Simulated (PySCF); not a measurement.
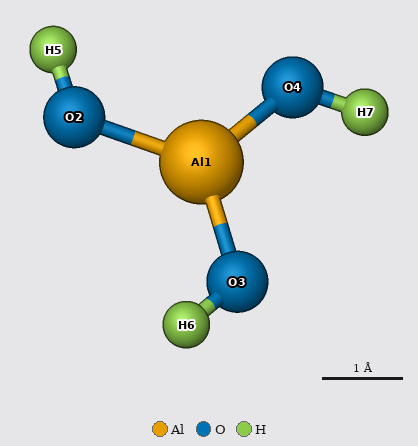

**Figure 1.** The structure as given in the input (ball-and-stick view, seen at a tilt; atoms are numbered from 1 in the order of the input). Sticks mark near contacts.

## Single-point calculation of AlH₃O₃

AlH₃O₃, computed with UHF/jorge-dzp, frequency (PySCF 2.14.0).

The run did not end well.

## Input
```python
from pyscf import gto, scf
from pyscf.hessian import thermo

mol = gto.M(
    atom='Al 0 0 0; O 1.7056 0.0869 0; O -0.9281 1.4337 0; O -0.7776 -1.5206 0; H 2.2399 -0.7203 0; H -0.4961 2.2999 0; H -1.7438 -1.5796 0',
    basis='jorge-dzp',
    charge=0,
    spin=0,
    verbose=4,
)
mf = scf.UHF(mol)
mf.kernel()
hess = mf.Hessian().kernel()
print('wavenumber (cm^-1) =', thermo.harmonic_analysis(mol, hess)['freq_wavenumber'].round(1))
mf.dip_moment()
print('orbital energies (hartree):', [e[max(0, n-3):n+3].round(4) for e, n in zip(mf.mo_energy, mol.nelec)])
```

Hardware: 1 CPU thread, shared host.

Launch command:
```bash
OMP_NUM_THREADS=1 python input.py
```

## Output
```
PySCF version 2.14.0

[INPUT] verbose = 4
[INPUT] num. atoms = 7
[INPUT] num. electrons = 40
[INPUT] charge = 0
[INPUT] spin (= nelec alpha-beta = 2S) = 0
[INPUT] symmetry False subgroup None
[INPUT] Mole.unit = angstrom
[INPUT] Symbol           X                Y                Z      unit          X                Y                Z       unit  Magmom
[INPUT]  1 Al     0.000000000000   0.000000000000   0.000000000000 AA    0.000000000000   0.000000000000   0.000000000000 Bohr   0.0
[INPUT]  2 O      1.705600000000   0.086900000000   0.000000000000 AA    3.223116878058   0.164217200225   0.000000000000 Bohr   0.0
[INPUT]  3 O     -0.928100000000   1.433700000000   0.000000000000 AA   -1.753854816209   2.709300344789   0.000000000000 Bohr   0.0
[INPUT]  4 O     -0.777600000000  -1.520600000000   0.000000000000 AA   -1.469451034462  -2.873517545014   0.000000000000 Bohr   0.0
[INPUT]  5 H      2.239900000000  -0.720300000000   0.000000000000 AA    4.232797546413  -1.361169727524   0.000000000000 Bohr   0.0
[INPUT]  6 H     -0.496100000000   2.299900000000   0.000000000000 AA   -0.937493130397   4.346181113887   0.000000000000 Bohr   0.0
[INPUT]  7 H     -1.743800000000  -1.579600000000   0.000000000000 AA   -3.295304416017  -2.985011386363   0.000000000000 Bohr   0.0

nuclear repulsion = 160.684378810228
number of shells = 42
number of NR pGTOs = 152
number of NR cGTOs = 84
basis = jorge-dzp
ecp = {}

******** <class 'pyscf.scf.uhf.UHF'> ********
method = UHF
initial guess = minao
damping factor = 0
level_shift factor = 0
DIIS = <class 'pyscf.scf.diis.CDIIS'>
diis_start_cycle = 1
diis_space = 8
diis_damp = 0
SCF conv_tol = 1e-09
SCF conv_tol_grad = None
SCF max_cycles = 50
direct_scf = True
direct_scf_tol = 1e-13
number electrons alpha = 20  beta = 20
Set gradient conv threshold to 3.16228e-05
init E= -468.167875989249
  alpha nocc = 20  HOMO = -0.546000127880702  LUMO = -0.0853154627207644
  beta  nocc = 20  HOMO = -0.539981810412843  LUMO = -0.0853154627207644
  HOMO = -0.539981810413  LUMO = -0.0853154627208  gap/eV = 12.37210
cycle= 1 E= -468.311030257269  delta_E= -0.143  |g|= 0.628  |ddm|= 1.83
  alpha nocc = 20  HOMO = -0.395000712335757  LUMO = 0.115480713942022
  beta  nocc = 20  HOMO = -0.39603619472658  LUMO = 0.115480713942022
  HOMO = -0.395000712336  LUMO = 0.115480713942  gap/eV = 13.89091
cycle= 2 E= -468.410343130589  delta_E= -0.0993  |g|=  0.4  |ddm|= 0.65
  alpha nocc = 20  HOMO = -0.499394357391686  LUMO = 0.0968543210323752
  beta  nocc = 20  HOMO = -0.500478185846203  LUMO = 0.0968543210323752
  HOMO = -0.499394357392  LUMO = 0.0968543210324  gap/eV = 16.22475
cycle= 3 E= -468.468927152556  delta_E= -0.0586  |g|= 0.0288  |ddm|= 0.251
  alpha nocc = 20  HOMO = -0.492994051038486  LUMO = 0.0999039213196843
  beta  nocc = 20  HOMO = -0.493723454524055  LUMO = 0.0999039213196843
  HOMO = -0.492994051038  LUMO = 0.0999039213197  gap/eV = 16.13358
cycle= 4 E= -468.469563603353  delta_E= -0.000636  |g|= 0.00592  |ddm|= 0.0382
  alpha nocc = 20  HOMO = -0.492858065048621  LUMO = 0.099674268687292
  beta  nocc = 20  HOMO = -0.493317859413734  LUMO = 0.099674268687292
  HOMO = -0.492858065049  LUMO = 0.0996742686873  gap/eV = 16.12363
cycle= 5 E= -468.469613191481  delta_E= -4.96e-05  |g|= 0.00163  |ddm|= 0.0117
  alpha nocc = 20  HOMO = -0.492842935922714  LUMO = 0.0994593855719366
  beta  nocc = 20  HOMO = -0.493093602984621  LUMO = 0.0994593855719366
  HOMO = -0.492842935923  LUMO = 0.0994593855719  gap/eV = 16.11737
cycle= 6 E= -468.469617693245  delta_E= -4.5e-06  |g|= 0.00042  |ddm|= 0.00361
  alpha nocc = 20  HOMO = -0.492874709035982  LUMO = 0.0994329022169647
  beta  nocc = 20  HOMO = -0.492999332009597  LUMO = 0.0994329022169647
  HOMO = -0.492874709036  LUMO = 0.099432902217  gap/eV = 16.11751
cycle= 7 E= -468.469617989917  delta_E= -2.97e-07  |g|= 0.000124  |ddm|= 0.000961
  alpha nocc = 20  HOMO = -0.492889050668603  LUMO = 0.0994293370809026
  beta  nocc = 20  HOMO = -0.49295497791777  LUMO = 0.0994293370809026
  HOMO = -0.492889050669  LUMO = 0.0994293370809  gap/eV = 16.11780
cycle= 8 E= -468.469618015729  delta_E= -2.58e-08  |g|= 6.21e-05  |ddm|= 0.000234
  alpha nocc = 20  HOMO = -0.49290915140397  LUMO = 0.099429404196945
  beta  nocc = 20  HOMO = -0.492929946010619  LUMO = 0.099429404196945
  HOMO = -0.492909151404  LUMO = 0.0994294041969  gap/eV = 16.11835
cycle= 9 E= -468.469618024192  delta_E= -8.46e-09  |g|= 2.38e-05  |ddm|= 0.000159
  alpha nocc = 20  HOMO = -0.492919245224765  LUMO = 0.0994284159366658
  beta  nocc = 20  HOMO = -0.492922527120466  LUMO = 0.0994284159366658
  HOMO = -0.492919245225  LUMO = 0.0994284159367  gap/eV = 16.11860
cycle= 10 E= -468.469618025376  delta_E= -1.18e-09  |g|= 9.21e-06  |ddm|= 6.6e-05
  alpha nocc = 20  HOMO = -0.492922303054739  LUMO = 0.0994280663470891
  beta  nocc = 20  HOMO = -0.492922606895338  LUMO = 0.0994280663470891
  HOMO = -0.492922303055  LUMO = 0.0994280663471  gap/eV = 16.11867
cycle= 11 E= -468.469618025468  delta_E= -9.23e-11  |g|= 3.98e-06  |ddm|= 1.59e-05
  alpha nocc = 20  HOMO = -0.492921884785913  LUMO = 0.0994281242397843
  beta  nocc = 20  HOMO = -0.492922203983104  LUMO = 0.0994281242397843
  HOMO = -0.492921884786  LUMO = 0.0994281242398  gap/eV = 16.11866
```

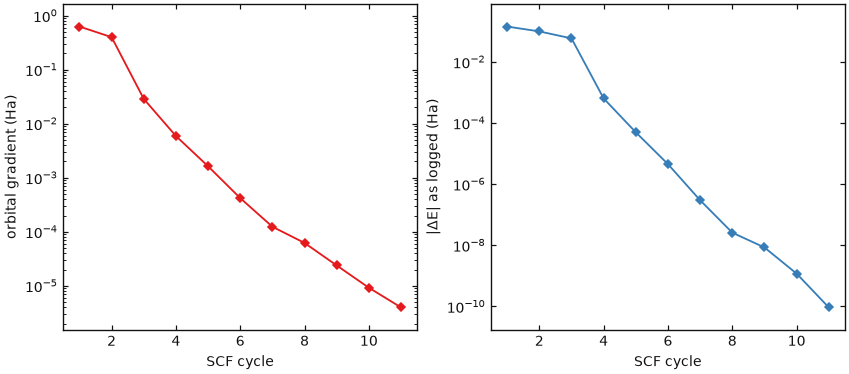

**Figure 2.** Convergence of the self-consistent field: orbital gradient and size of the energy change against the SCF cycle. The run ended after 11 cycles.

```
Extra cycle  E= -468.469618025481  delta_E= -1.27e-11  |g|= 2.6e-06  |ddm|= 4.45e-06
converged SCF energy = -468.469618025481  <S^2> = 4.3712589e-11  2S+1 = 1
```

## What the run reported

| quantity | value |
| --- | --- |
| outcome | stopped at the time limit |
| SCF energy | −468.469618 hartree |
| wall time | 45 s |

## What went wrong

The run was cut off by its time limit, so the output is incomplete.

Hardware: one thread of Arm Neoverse N1. The machine was shared with other jobs.
